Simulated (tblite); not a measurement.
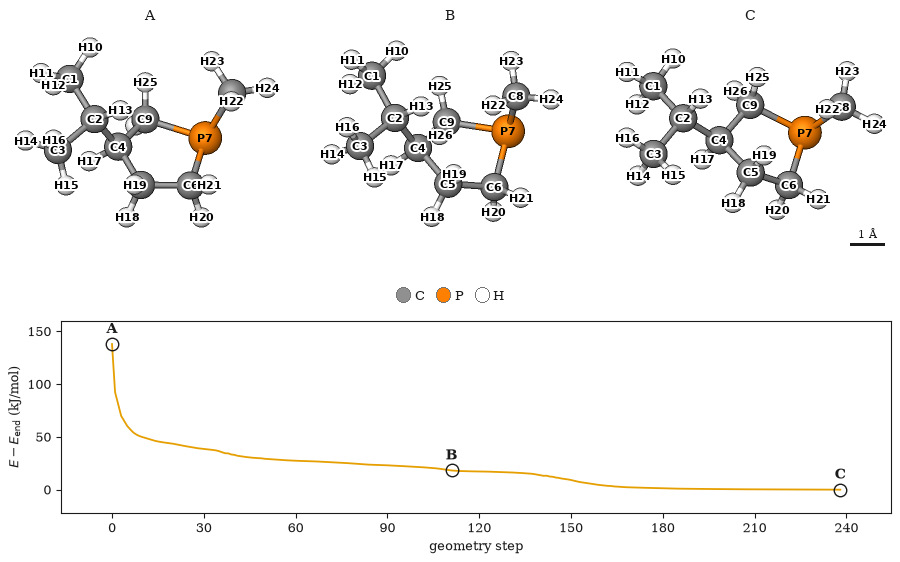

Frames of a relaxation of C8H17P, marked on the history of the run. The picture is a ball-and-stick view, seen at a tilt.

Level of theory: GFN2-xTB geometry optimisation, gas phase (tblite). 

Q: What happens along the run?

A: The atom that moves furthest after the best rigid fit is H19 (1.23 Å). Largest moves by element: H 1.23 Å, C 0.62 Å, P 0.33 Å. Near-neighbour distances that change, for instance: C4–C9 1.458 → 1.534 Å, C4–C5 1.466 → 1.530 Å, C5–C6 1.475 → 1.524 Å, C3–H14 1.130 → 1.088 Å. Among the angles between lasting bonds that change: C5–C4–C9 116.5° → 106.2°, C6–P7–C8 107.8° → 98.3°, H15–C3–H16 116.2° → 108.0°. Groups turn about C4–C5 by about 55°, C4–C9 by about 45°, C5–C6 by about 45°. After 238 geometry steps the energy has fallen by 138.0 kJ/mol. From step 0 to 111: H24 moves most (1.20 Å), energy −119.8 kJ/mol. From step 111 to 238: H26 moves most (1.45 Å), energy −18.2 kJ/mol.

Time and hardware: the GFN2-xTB geometry optimisation behind this (26 atoms in its input) took 3.7 s of wall time on one thread of Arm Neoverse N1, with a peak memory of 0.18 GiB. The host was shared with other jobs, which can slow a run.
